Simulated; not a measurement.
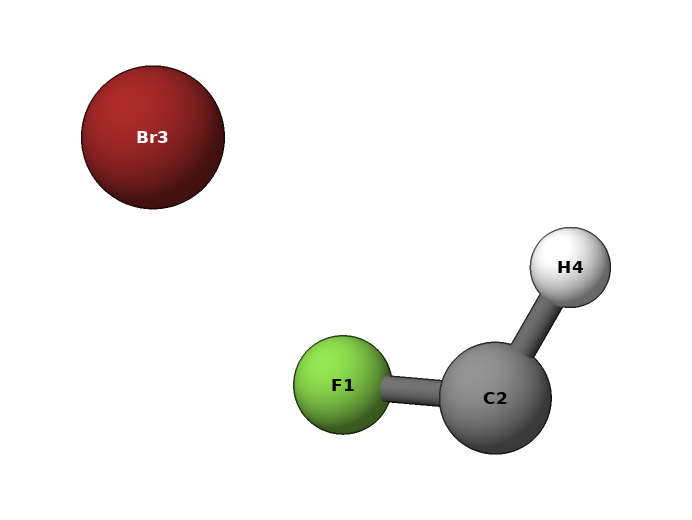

The questions are on Mulliken charges. The species has charge +1 and is a spin singlet. The geometry was computed by an optimisation with PBE-D4/def2-SVP. No frequency run is at hand to confirm it as a minimum. Properties computed with RKS PBE-D4/def2-SVP.

Which atom carries the highest charge (most positive or least negative)?

C2 (0.39 e).

And the lowest?

F1 (0.13 e).

Give the Mulliken charges atom by atom.

```
atom  value (e)
  F1       0.13
  C2       0.39
 Br3       0.25
  H4       0.23
```

Mulliken values depend strongly on the basis set and can even reverse the polarity of a bond.

Time and hardware: the run behind this (4 atoms in its input) needed 33 s of wall time on 2 threads of AMD EPYC 7571. The host was shared, so the time is rough. The program was a development build.
